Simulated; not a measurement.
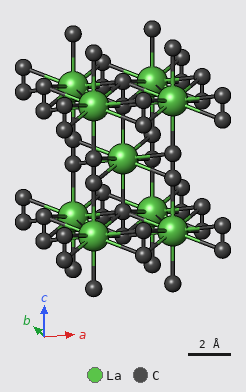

Starting structure of crystalline LaC2 (a generated structure, set up in I4/mmm) (coarse preliminary run). Style: ball-and-stick. Shown: the conventional cell (2 times the calculation's cell), slightly off an axis. Lengths and directions refer to the drawn axes.

Method: DFT r2SCAN, scalar-relativistic, plane waves, PAW.

Input
```yaml
crystal:
  lattice:
    - [-1.9791042372, 1.9791042372, 3.245934456]
    - [1.9791042372, -1.9791042372, 3.245934456]
    - [1.9791042372, 1.9791042372, -3.245934456]
  atoms:
    - { symbol: La, position: [0.0, 0.0, 0.0] }
    - { symbol: C, position: [0.406, 0.406, 0.0] }
    - { symbol: C, position: [0.594, 0.594, 0.0] }
basis:
  ecutwfc: 500
kpoints:
  mp_grid: { grid: [8, 8, 8] }
hamiltonian:
  xc: r2scan
scf:
  occupations: { method: gaussian, width: 0.1 }
output:
  forces: true
  stress: true
  eigenvalues: true
relax:
  adjacent_minimum: "off"
  f_tol: 0.05
  max_steps: 80
  cell: { stress_tol: 0.5 }
```

Run as
```bash
dft run input.yaml --threads 4 --pin off --max-ram 10240MiB --backend cpu --events-out ev --progress --plain --runs-dir out
```

What does the optimiser find from here?

The largest moves relative to the cell, 0.026 Å, are those of C2 and C3. C2 goes along −c. La stays in place. The drawn cell changes as follows: a = b 3.958 → 3.957 Å (0.0 %), c 6.492 → 6.575 Å (+1.3 %); the volume changes by +1.2 %. Some distances before and after: C2–C3 1.220 → 1.287 Å, La1–C2 2.636 → 2.644 Å, La1–C2 (another image) 2.865 → 2.871 Å. The space group stays I4/mmm (No. 139). Over 3 accepted moves (4 points after the start) the energy falls by 0.159 eV per cell of the calculation. Largest force component: 5 eV/Å at the start, 0.0028 eV/Å at the end. The pressure goes from 7.16 to −0.14 GPa. The SCF was repeated once at an unchanged geometry on a basis and grid sized afresh for the cell, which shifted the energy by 0.1 meV per cell of the calculation at most. The run took 8.4 s on 4 threads of Arm Neoverse V2 (shared host), peak memory 0.53 GiB.

Final geometry:

```
CELL_PARAMETERS angstrom
-1.97861 1.97861 3.28728
1.97861 -1.97861 3.28728
1.97861 1.97861 -3.28728
ATOMIC_POSITIONS crystal
La 0.00000 0.00000 0.00000
C 0.40212 0.40212 0.00000
C 0.59788 0.59788 0.00000
```

The end point in the same view:

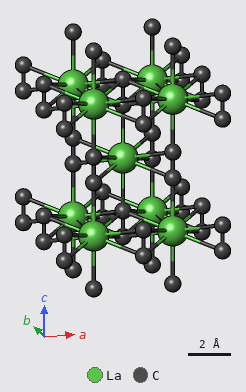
